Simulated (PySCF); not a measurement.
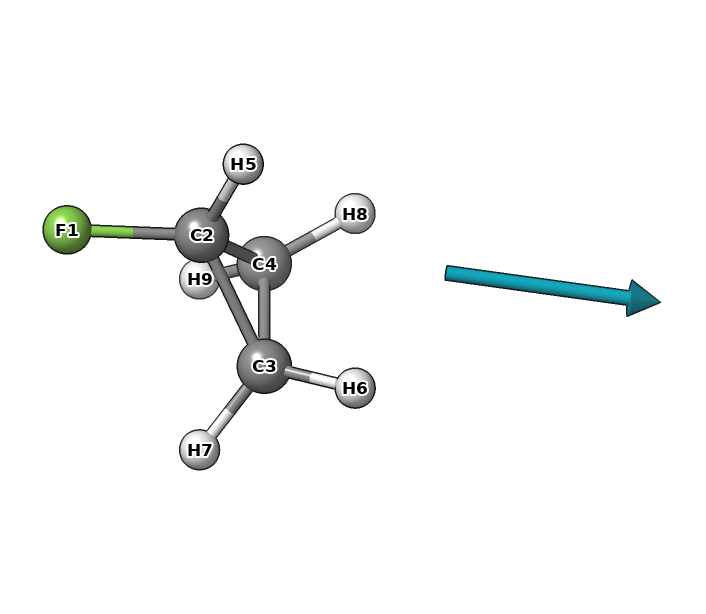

The arrow beside the molecule shows the direction of the dipole moment, from the negative to the positive end (its length means nothing). Computed geometry: GFN2-xTB optimisation. No frequency run is at hand to confirm it as a minimum. Method: B3LYP/def2-SVPD, gas phase (PySCF 2.14.0).

How large is the dipole moment?

1.84 D; it points from the side of F1 to the side of H6, H8 (the outermost atoms at the two ends).

Run time: the TDDFT B3LYP/def2-SVPD run behind this (9 atoms in its input) took 7.9 s of wall time on one thread (processor not recorded).
